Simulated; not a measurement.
# Calculations on C2H4AlB

Part 1: Relaxation

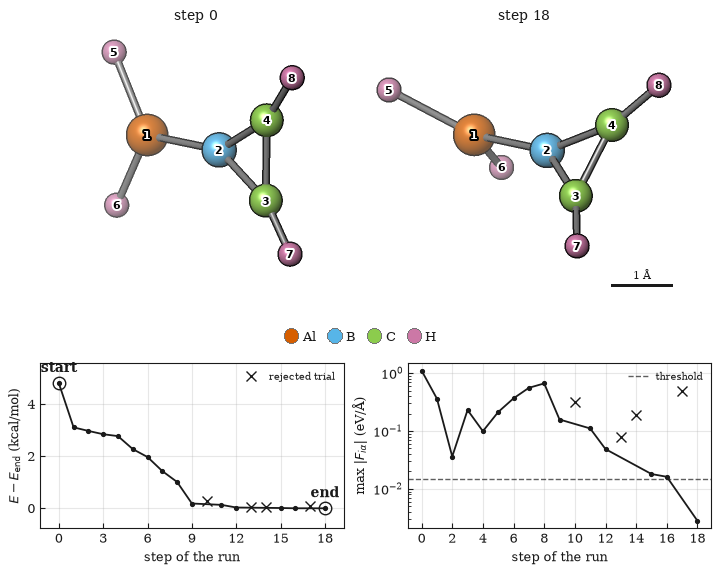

First and last geometry of a relaxation of C$_{2}$H$_{4}$AlB, with the history of the run. Style: ball-and-stick. Shown from a free direction.

The run was meant to prepare an end point of a later path (torsion) calculation, from a guessed geometry; whether the relaxed structure still is that end point isn't judged here.

Computed with an electronic-structure code, RKS PBE0-D4/def2-SVP.

The input:
```yaml
crystal:
  periodic: [false, false, false]
  atoms:
    - { symbol: Al, position_ang: [-1.09862, 1.42605, -0.62818] }
    - { symbol: B, position_ang: [0.07964, -0.11631, 0.04386] }
    - { symbol: C, position_ang: [1.26451, -0.67179, 0.78397] }
    - { symbol: C, position_ang: [0.45189, -1.5646, 0.1957] }
    - { symbol: H, position_ang: [-2.38095, 1.26845, -1.51724] }
    - { symbol: H, position_ang: [-0.84979, 2.94583, -0.32936] }
    - { symbol: H, position_ang: [2.15943, -0.66171, 1.37134] }
    - { symbol: H, position_ang: [0.37388, -2.62593, 0.07991] }
basis:
  gaussian: { orbitals: def2-SVP }
hamiltonian:
  xc: pbe0
  dispersion: d4
relax:
  f_tol: 0.015
  max_steps: 40
```

Command:
```bash
dft run input.yaml --threads 1 --pin off --max-ram 2048MiB --backend cpu --events-out ev --progress --plain --runs-dir out
```

### Read the history and describe the run.

It converged. Over 14 accepted moves (18 points after the start) the energy falls by 4.81 kcal/mol. The largest force component goes from 1.1 to 0.0028 eV/Å. The line search rejected the trial steps at points 10, 13, 14, 17 of the run, counted from 0. The largest moves after the best rigid fit, 1.25 Å, are those of H5 and H6. Largest moves by element: H 1.25 Å, C 0.38 Å, Al 0.03 Å, B 0.01 Å. Near-neighbour distances that change, for instance: Al1–B2 2.054 → 2.084 Å, Al1–H5 1.568 → 1.596 Å, C3–H7 1.071 → 1.092 Å, B2–C3 1.503 → 1.493 Å. Bond angles that change, for instance: H5–Al1–H6 109.6° → 117.6°, B2–Al1–H5 125.4° → 121.2°, C3–C4–H8 138.6° → 141.0°. Among other motions, torsion angles change about Al1–B2 by about 90°.

Part 2: Relaxation

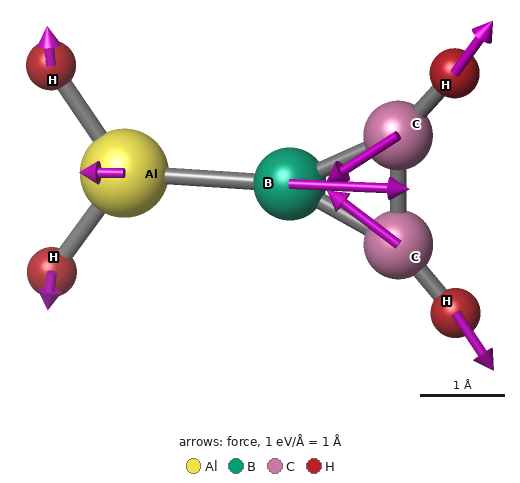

Starting geometry of C₂H₄AlB with the computed forces as purple arrows. Style: ball-and-stick. Shown at a tilt.

The run was meant to prepare an end point of a later path (torsion) calculation, from a guessed geometry; whether the relaxed structure still is that end point isn't judged here.

Level of theory: RKS PBE0-D4/def2-SVP.

Input
```yaml
crystal:
  periodic: [false, false, false]
  atoms:
    - { symbol: Al, position_ang: [-1.09862, 1.42605, -0.62818] }
    - { symbol: B, position_ang: [0.07964, -0.11631, 0.04386] }
    - { symbol: C, position_ang: [0.43097, -1.57174, 0.17995] }
    - { symbol: C, position_ang: [1.25712, -0.69664, 0.77593] }
    - { symbol: H, position_ang: [-2.38095, 1.26845, -1.51724] }
    - { symbol: H, position_ang: [-0.84979, 2.94583, -0.32936] }
    - { symbol: H, position_ang: [0.33685, -2.63007, 0.04932] }
    - { symbol: H, position_ang: [2.15468, -0.70812, 1.35917] }
basis:
  gaussian: { orbitals: def2-SVP }
hamiltonian:
  xc: pbe0
  dispersion: d4
relax:
  f_tol: 0.015
  max_steps: 40
```

Launched with:
```bash
dft run input.yaml --threads 1 --pin off --max-ram 2048MiB --backend cpu --events-out ev --progress --plain --runs-dir out
```

**What follows when this structure is relaxed?**

It isn't relaxed: the largest force vector, on B2, is 1.49 eV/Å. The final displacements have little in common with the starting forces (cosine between the two patterns −0.11). The largest moves after the best rigid fit, 1.25 Å, are those of H5 and H6. By element the largest moves are H 1.25 Å, C 0.38 Å, Al 0.03 Å, B 0.01 Å. Near-neighbour distances that change, for instance: Al1–B2 2.054 → 2.084 Å, Al1–H5 1.568 → 1.596 Å, C3–H7 1.071 → 1.092 Å, B2–C3 1.503 → 1.493 Å. Bond angles that change, for instance: H5–Al1–H6 109.6° → 117.6°, B2–Al1–H5 125.4° → 121.2°, C3–C4–H8 138.6° → 141.0°. Among other motions, torsion angles change about Al1–B2 by about 90°. After 14 geometry steps the energy has fallen by 20.1 kJ/mol. Largest force component: 1.1 eV/Å at the start, 0.0042 eV/Å at the end. The run took 25 s on 1 thread of Intel(R) Xeon(R) 6975P-C (Granite Rapids), with other jobs on the host, peak memory 0.16 GiB.

Part 3: Path

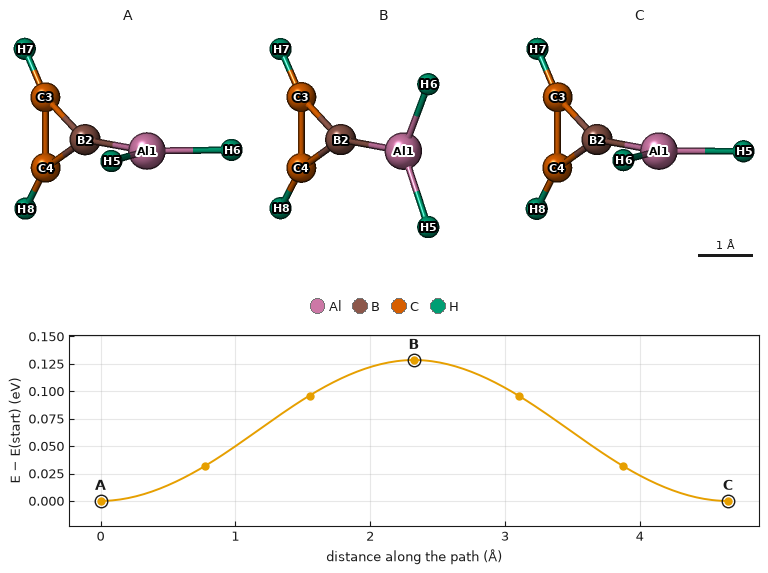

NEB run on C$_{2}$H$_{4}$AlB. Images are numbered from 0 (start) to 6 (end). Frames A to C are images 0, 3, 6. Style: ball-and-stick. Shown from a free direction.

Method: RKS PBE0-D4/def2-SVP. Settings: 5 movable images; climbing image; force threshold 0.03 eV/Å; iteration limit 60; starting path by image-dependent pair potential.

What happens along the path, and what is the barrier?

Answer. The motion is a rotation about the Al1–B2 bond by about 180°. No bond forms or breaks between the ends. The two ends have the same energy, and the highest point, image 3, lies 0.129 eV above the start. The band converged in 6 iterations. The largest component of the band force went from 0.91 to 0.013 eV/Å. The climbing image converged on the top of the path. Its vibrational analysis gives one imaginary mode (156i cm⁻¹), as a transition state must have.
